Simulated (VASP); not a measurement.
# A VASP study of GdNi (PBEsol + U): structure first, properties next, part 5 of 14

Wanted: the relaxed cell of GdNi and its properties. The start is a cell from a database of measured crystal structures.

VASP 6.6.1, plane waves and PAW; the level of theory is named at each step.

Still holding for the runs below: A U on the itinerant d states of such a compound is hard to justify; it moves the bands at the Fermi level and favours large moments.

So far, largest spin moment in the PAW sphere (μB): step 2 (magnetic order: ferromagnetic) 7.01; step 3 (magnetic order: antiferromagnetic within the cell) 6.95; step 4 (magnetic order: antiferromagnetic, q = (0, 0, 1/2)) 6.96.

### Step 5. Magnetic order: antiferromagnetic, q = (1/2, 1/2, 1/2)

Level of this step: PBEsol, DFT+U (Gd f 7 eV, Ni d 3 eV), spin-polarised from an antiferromagnetic start; plane waves and PAW (Gd, Ni) (VASP).

Next, a pattern with opposite moments, which needs a doubled cell; q is given in the reciprocal vectors of the primitive cell.

INCAR

```
SYSTEM = GdNi
PREC = Accurate
ENCUT = 450
EDIFF = 1E-06
NELM = 150
ISMEAR = 1
SIGMA = 0.2
LREAL = .FALSE.
ALGO = Normal
GGA = PS
NBANDS = 73
ISPIN = 2
MAGMOM = 7 -7 7 -7 1 -1 1 -1
LDAU = .TRUE.
LDAUTYPE = 2
LDAUL = 3 2
LDAUU = 7 3
LDAUJ = 0 0
LDAUPRINT = 1
LASPH = .TRUE.
LMAXMIX = 6
AMIX = 0.2
BMIX = 1E-04
AMIX_MAG = 0.8
BMIX_MAG = 1E-04
LORBIT = 11
LWAVE = .FALSE.
LCHARG = .FALSE.
KPAR = 8
ISIF = 2
```

POSCAR

```
GdNi
1.0
    3.7780000000    -10.3650000000      0.0000000000
    3.7780000000      0.0000000000      0.0000000000
    1.8890000000     -5.1825000000      4.2210000000
Gd Ni
4 4
Direct
    0.2350000000      0.1400000000      0.2500000000
    0.7350000000      0.1400000000      0.2500000000
    0.2650000000      0.8600000000      0.7500000000
    0.7650000000      0.8600000000      0.7500000000
    0.9470000000      0.4280000000      0.2500000000
    0.4470000000      0.4280000000      0.2500000000
    0.5530000000      0.5720000000      0.7500000000
    0.0530000000      0.5720000000      0.7500000000
```

KPOINTS

```
Automatic mesh
0
Gamma
6 6 6
0 0 0
```

Potentials, in the order of the species: Gd and Ni (PBE family, release 64).

On the command line:

```
mpirun -np 8 vasp_std
```

Log:

```text
[... set-up lines as in an earlier step ...]
 entering main loop
       N       E                     dE             d eps       ncg     rms          rms(c)
DAV:   1     0.133094710208E+04    0.13309E+04   -0.26766E+04 29494   0.667E+03
DAV:   2     0.460283805531E+03   -0.87066E+03   -0.76824E+03 32944   0.126E+03
DAV:   3     0.635702115821E+02   -0.39671E+03   -0.36469E+03 26688   0.407E+02
DAV:   4    -0.194505032842E+02   -0.83021E+02   -0.80191E+02 31637   0.189E+02
DAV:   5    -0.354384344195E+02   -0.15988E+02   -0.15611E+02 39556   0.103E+02    0.410E+02
DAV:   6    -0.603314991576E+02   -0.24893E+02   -0.29031E+01 34656   0.237E+02    0.323E+02
DAV:   7    -0.644413994131E+02   -0.41099E+01   -0.33832E+01 39504   0.836E+01    0.179E+02
DAV:   8    -0.780628337958E+02   -0.13621E+02   -0.92833E+01 37311   0.101E+02    0.508E+01
DAV:   9    -0.628473645012E+02    0.15215E+02   -0.37502E+01 34561   0.183E+02    0.108E+02
DAV:  10    -0.656817100594E+02   -0.28343E+01   -0.26904E+01 36960   0.395E+01    0.114E+02
DAV:  11    -0.662647251279E+02   -0.58302E+00   -0.78517E+00 37872   0.212E+01    0.162E+02
DAV:  12    -0.661888370284E+02    0.75888E-01   -0.30796E+00 37168   0.156E+01    0.243E+02
DAV:  13    -0.666844272876E+02   -0.49559E+00   -0.24225E+00 34053   0.145E+01    0.283E+02
DAV:  14    -0.667108547465E+02   -0.26427E-01   -0.72876E-01 38136   0.633E+00    0.182E+02
DAV:  15    -0.662824766516E+02    0.42838E+00   -0.10884E+00 35800   0.915E+00    0.101E+02
DAV:  16    -0.663265464534E+02   -0.44070E-01   -0.32789E-01 36232   0.460E+00    0.537E+01
DAV:  17    -0.663136500388E+02    0.12896E-01   -0.80546E-02 34343   0.257E+00    0.279E+01
DAV:  18    -0.662949884265E+02    0.18662E-01   -0.69369E-02 35272   0.280E+00    0.449E+00
DAV:  19    -0.662951435244E+02   -0.15510E-03   -0.31356E-02 38443   0.128E+00    0.649E+00
DAV:  20    -0.662962265766E+02   -0.10831E-02   -0.13727E-02 36296   0.110E+00    0.319E+00
DAV:  21    -0.662961911611E+02    0.35416E-04   -0.75849E-03 37264   0.817E-01    0.948E-01
DAV:  22    -0.662966251918E+02   -0.43403E-03   -0.39103E-03 35552   0.500E-01    0.223E+00
DAV:  23    -0.662966666347E+02   -0.41443E-04   -0.23800E-03 32743   0.445E-01    0.189E+00
DAV:  24    -0.662968599396E+02   -0.19330E-03   -0.19602E-03 37280   0.294E-01    0.293E-01
DAV:  25    -0.662969209408E+02   -0.61001E-04   -0.62532E-04 33096   0.200E-01    0.920E-02
DAV:  26    -0.662969548717E+02   -0.33931E-04   -0.35424E-04 36248   0.170E-01    0.362E-01
DAV:  27    -0.662969723180E+02   -0.17446E-04   -0.18705E-04 35848   0.114E-01    0.385E-01
DAV:  28    -0.662969806607E+02   -0.83426E-05   -0.10004E-04 34896   0.781E-02    0.160E-01
DAV:  29    -0.662969854394E+02   -0.47787E-05   -0.54738E-05 31752   0.671E-02    0.412E-02
DAV:  30    -0.662969876384E+02   -0.21990E-05   -0.28623E-05 29216   0.505E-02    0.118E-02
DAV:  31    -0.662969892040E+02   -0.15656E-05   -0.18926E-05 27896   0.415E-02    0.639E-03
DAV:  32    -0.662969900669E+02   -0.86290E-06   -0.84527E-06 21128   0.311E-02
   1 F= -.66296990E+02 E0= -.66297062E+02  d E =0.215136E-03  mag=     0.0000
```

Run time: 10 min. Hardware: 8 MPI ranks of Intel Xeon 6975P-C (Granite Rapids), shared host; peak memory 8.9 GiB.

Parts of OUTCAR (step 5):

```text
   k-points           NKPTS =     68   k-points in BZ     NKDIM =     68   number of bands    NBANDS=     73

   ENCUT  =  450.0 eV  33.07 Ry    5.75 a.u.  19.08  6.53 12.01*2*pi/ulx,y,z

   NELECT =     112.0000    total number of electrons

atom =   1  type =  1  l = 3

 onsite density matrix

spin component  1

  0.9906  0.0000  0.0002 -0.0000 -0.0000 -0.0000 -0.0000
  0.0000  0.9906  0.0000  0.0000 -0.0000 -0.0000  0.0000
  0.0002  0.0000  0.9904 -0.0000  0.0000 -0.0000  0.0000
 -0.0000  0.0000 -0.0000  0.9908 -0.0000 -0.0002 -0.0000
 -0.0000 -0.0000  0.0000 -0.0000  0.9904 -0.0000 -0.0000
 -0.0000 -0.0000 -0.0000 -0.0002 -0.0000  0.9907 -0.0000
 -0.0000  0.0000  0.0000 -0.0000 -0.0000 -0.0000  0.9905

spin component  2

  0.0024  0.0000  0.0006  0.0000  0.0000  0.0001  0.0000
  0.0000  0.0028  0.0000  0.0000  0.0001 -0.0000 -0.0000
  0.0006  0.0000  0.0021  0.0001 -0.0000 -0.0000  0.0000
  0.0000  0.0000  0.0001  0.0025  0.0000 -0.0004 -0.0000
  0.0000  0.0001 -0.0000  0.0000  0.0029  0.0000  0.0005
  0.0001 -0.0000 -0.0000 -0.0004  0.0000  0.0032  0.0000
  0.0000 -0.0000  0.0000 -0.0000  0.0005  0.0000  0.0027

 occupancies and eigenvectors

  o =  0.0016  v =  0.0000  0.0000  0.0000  0.0000  0.0000  0.0000  0.0000 -0.6220 -0.0000  0.7815 -0.0234  0.0000  0.0438 -0.0000      0.0000  0.0000  0.0000  0.0000  0.0000  0.0000  0.0000  0.0000  0.0000  0.0000  0.0000  0.0000  0.0000  0.0000
  o =  0.0022  v =  0.0000  0.0000  0.0000  0.0000  0.0000  0.0000  0.0000 -0.0000  0.0991  0.0000  0.0000 -0.6504  0.0000  0.7531      0.0000  0.0000  0.0000  0.0000  0.0000  0.0000  0.0000  0.0000  0.0000  0.0000  0.0000  0.0000  0.0000  0.0000
  o =  0.0023  v =  0.0000  0.0000  0.0000  0.0000  0.0000  0.0000  0.0000  0.0910  0.0000  0.0679 -0.9078 -0.0000 -0.4037  0.0000      0.0000  0.0000  0.0000  0.0000  0.0000  0.0000  0.0000  0.0000  0.0000  0.0000  0.0000  0.0000  0.0000  0.0000
  o =  0.0028  v =  0.0000  0.0000  0.0000  0.0000  0.0000  0.0000  0.0000 -0.7713  0.0000 -0.6200 -0.1393  0.0000  0.0350 -0.0000      0.0000  0.0000  0.0000  0.0000  0.0000  0.0000  0.0000  0.0000  0.0000  0.0000  0.0000  0.0000  0.0000  0.0000
  o =  0.0028  v =  0.0000  0.0000  0.0000  0.0000  0.0000  0.0000  0.0000 -0.0000 -0.9933 -0.0000 -0.0000 -0.0197  0.0000  0.1137      0.0000  0.0000  0.0000  0.0000  0.0000  0.0000  0.0000  0.0000  0.0000  0.0000  0.0000  0.0000  0.0000  0.0000
  o =  0.0033  v =  0.0000  0.0000  0.0000  0.0000  0.0000  0.0000  0.0000 -0.0000 -0.0591 -0.0000 -0.0000 -0.7594  0.0000 -0.6480      0.0000  0.0000  0.0000  0.0000  0.0000  0.0000  0.0000  0.0000  0.0000  0.0000  0.0000  0.0000  0.0000  0.0000
  o =  0.0034  v =  0.0000  0.0000  0.0000  0.0000  0.0000  0.0000  0.0000 -0.0996  0.0000 -0.0163  0.3949 -0.0000 -0.9132 -0.0000      0.0000  0.0000  0.0000  0.0000  0.0000  0.0000  0.0000  0.0000  0.0000  0.0000  0.0000  0.0000  0.0000  0.0000
  o =  0.9903  v = -0.5836 -0.0000  0.8107  0.0294 -0.0000 -0.0363  0.0000  0.0000  0.0000  0.0000  0.0000  0.0000  0.0000  0.0000      0.0000  0.0000  0.0000  0.0000  0.0000  0.0000  0.0000  0.0000  0.0000  0.0000  0.0000  0.0000  0.0000  0.0000
  o =  0.9904  v =  0.0000  0.0335  0.0000  0.0000  0.9765  0.0000  0.2128  0.0000  0.0000  0.0000  0.0000  0.0000  0.0000  0.0000      0.0000  0.0000  0.0000  0.0000  0.0000  0.0000  0.0000  0.0000  0.0000  0.0000  0.0000  0.0000  0.0000  0.0000
  o =  0.9905  v =  0.0000 -0.0582 -0.0000 -0.0000 -0.2106 -0.0000  0.9758  0.0000  0.0000  0.0000  0.0000  0.0000  0.0000  0.0000      0.0000  0.0000  0.0000  0.0000  0.0000  0.0000  0.0000  0.0000  0.0000  0.0000  0.0000  0.0000  0.0000  0.0000
  o =  0.9906  v =  0.2956 -0.0000  0.2270  0.5398 -0.0000  0.7548  0.0000  0.0000  0.0000  0.0000  0.0000  0.0000  0.0000  0.0000      0.0000  0.0000  0.0000  0.0000  0.0000  0.0000  0.0000  0.0000  0.0000  0.0000  0.0000  0.0000  0.0000  0.0000
[...]
o =  0.8245  v =  0.0000  0.7470 -0.4801 -0.0000  0.4598  0.0000  0.0000  0.0000  0.0000  0.0000      0.0000  0.0000  0.0000  0.0000  0.0000  0.0000  0.0000  0.0000  0.0000  0.0000
  o =  0.8359  v =  0.0000  0.0000  0.0000  0.0000  0.0000  0.0000  0.2984 -0.6170  0.0000  0.7282      0.0000  0.0000  0.0000  0.0000  0.0000  0.0000  0.0000  0.0000  0.0000  0.0000
  o =  0.8395  v =  0.0000 -0.6640 -0.5059  0.0000  0.5506  0.0000  0.0000  0.0000  0.0000  0.0000      0.0000  0.0000  0.0000  0.0000  0.0000  0.0000  0.0000  0.0000  0.0000  0.0000
  o =  0.8670  v =  0.9916 -0.0000  0.0000 -0.1295  0.0000  0.0000  0.0000  0.0000  0.0000  0.0000      0.0000  0.0000  0.0000  0.0000  0.0000  0.0000  0.0000  0.0000  0.0000  0.0000
  o =  0.8687  v =  0.0000  0.0000  0.0000  0.0000  0.0000  0.0000 -0.0316  0.7561 -0.0000  0.6537      0.0000  0.0000  0.0000  0.0000  0.0000  0.0000  0.0000  0.0000  0.0000  0.0000
  o =  0.8721  v =  0.0000  0.0000  0.0000  0.0000  0.0000 -0.9710  0.0000 -0.0000 -0.2390  0.0000      0.0000  0.0000  0.0000  0.0000  0.0000  0.0000  0.0000  0.0000  0.0000  0.0000
  o =  0.8747  v =  0.0000  0.0317  0.7166  0.0000  0.6967  0.0000  0.0000  0.0000  0.0000  0.0000      0.0000  0.0000  0.0000  0.0000  0.0000  0.0000  0.0000  0.0000  0.0000  0.0000
  o =  0.8814  v =  0.0000  0.0000  0.0000  0.0000  0.0000  0.2390  0.0000 -0.0000 -0.9710  0.0000      0.0000  0.0000  0.0000  0.0000  0.0000  0.0000  0.0000  0.0000  0.0000  0.0000
  o =  0.8832  v =  0.1295  0.0000 -0.0000  0.9916 -0.0000  0.0000  0.0000  0.0000  0.0000  0.0000      0.0000  0.0000  0.0000  0.0000  0.0000  0.0000  0.0000  0.0000  0.0000  0.0000

 E-fermi :   4.6414

 spin component 1
 k-point     1 :       0.0000    0.0000    0.0000
  band No.  band energies     occupation
    ...
     52       3.1290      1.00000
     53       3.3309      1.00000
     54       3.4283      1.00000
     55       4.3396      1.02724
     56       4.3508      1.02969
     57       5.5067     -0.00000
     58       5.8164     -0.00000
     59       5.8394     -0.00000
     60       6.4109     -0.00000
     61       6.6861     -0.00000
    ...

 k-point     2 :       0.1667    0.0000    0.0000
  band No.  band energies     occupation
    ...
     52       3.1984      1.00000
     53       3.3525      1.00000
     54       3.4152      1.00000
     55       4.2290      1.00651
     56       4.6099      0.63181
     57       5.3676     -0.00000
     58       5.7800     -0.00000
     59       5.8598     -0.00000
     60       6.3119     -0.00000
     61       6.6042     -0.00000
    ...

  Total       -4.6090947     -5.1180097     -5.0717005      0.0000000      0.1070998      0.0000000
  in kB      -44.6765471    -49.6095253    -49.1606444      0.0000000      1.0381320      0.0000000
  external PRESSURE =     -47.8155723 kB  Pullay stress =       0.0000000 kB

 POSITION                                       TOTAL-FORCE (eV/Angst)
 -----------------------------------------------------------------------------------
      1.88900     -3.73140      1.05525        -0.000000     -0.296706     -0.012877
      3.77800     -8.91390      1.05525        -0.000000     -0.296706     -0.012877
      5.66700     -6.63360      3.16575         0.000000      0.296706      0.012877
      7.55600    -11.81610      3.16575         0.000000      0.296706      0.012877
      5.66700    -11.11128      1.05525        -0.000000      0.082169      0.003131
      3.77800     -5.92878      1.05525        -0.000000      0.082169      0.003131
      5.66700     -9.61872      3.16575         0.000000     -0.082169     -0.003131
      3.77800     -4.43622      3.16575         0.000000     -0.082169     -0.003131
 -----------------------------------------------------------------------------------
    total drift:                               -0.000000     -0.000000      0.000000

  FREE ENERGIE OF THE ION-ELECTRON SYSTEM (eV)
  ---------------------------------------------------
  free  energy   TOTEN  =       -66.2969900669 eV

  energy  without entropy=      -66.2972052033  energy(sigma->0) =      -66.29706178

 magnetization (x)
# of ion       s       p       d       f       tot
--------------------------------------------------
    1        0.005  -0.067   0.106   6.911   6.955
    2       -0.005   0.067  -0.106  -6.911  -6.955
    3        0.005  -0.067   0.106   6.911   6.955
    4       -0.005   0.067  -0.106  -6.911  -6.955
    5        0.000   0.001  -0.022   0.000  -0.020
    6       -0.000  -0.001   0.022   0.000   0.020
    7        0.000   0.001  -0.022   0.000  -0.020
    8       -0.000  -0.001   0.022   0.000   0.020
--------------------------------------------------
tot          0.000   0.000   0.000   0.000   0.000

[... 2 parts as in an earlier step ...]

[... 13 further parts left out ...]
```

Numbers from this step:

- SCF cycles: 32
- irreducible k-points: 68
- free energy (TOTEN): -66.2970 eV
- energy at zero smearing: -66.2971 eV
- Fermi energy: 4.641 eV
- pressure: -4.782 GPa

Force by atom:

```csv
atom,x (eV/Å),y (eV/Å),z (eV/Å),size
Gd1,0.000,-0.297,-0.013,0.297
Gd2,0.000,-0.297,-0.013,0.297
Gd3,0.000,0.297,0.013,0.297
Gd4,0.000,0.297,0.013,0.297
Ni5,0.000,0.082,0.003,0.082
Ni6,0.000,0.082,0.003,0.082
Ni7,0.000,-0.082,-0.003,0.082
Ni8,0.000,-0.082,-0.003,0.082
```

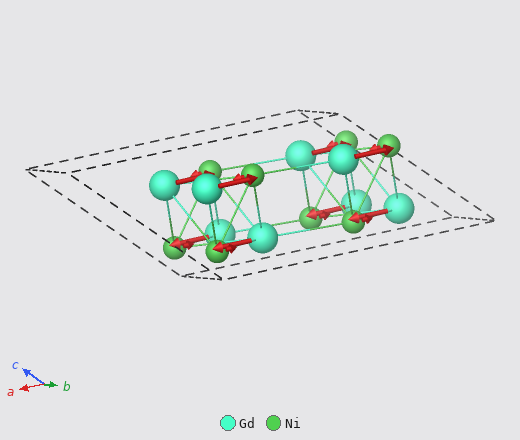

Force as arrows, the longest 0.297 eV/Å. 1×2×1 cells are drawn.

The energy lies +7.5 meV an atom from the first pattern. The run ends antiferromagnetic with a largest moment of 6.96 μB, and the mesh shows no gap.

(Part 5 of 14 ends here.)

[Lines on the potential files, build, host, timing and source positions are cut from VASP's logs without a mark.]

[Logs are printed without paths, hosts, clocks, repeated set-up lines and the standing remarks that a program may print on its own settings, such as how far it seeks lower states.]

[Hosts, paths, dates, database ids (printed as entryN), source tags and the programs' standing remarks are cut or masked in the printed files.]

[A measured line is paired with the nearest computed mode of its activity, which favours agreement.]

[In band tables of VASP the shares of atoms and orbitals are scaled to a sum of 1 inside the atoms' spheres.]
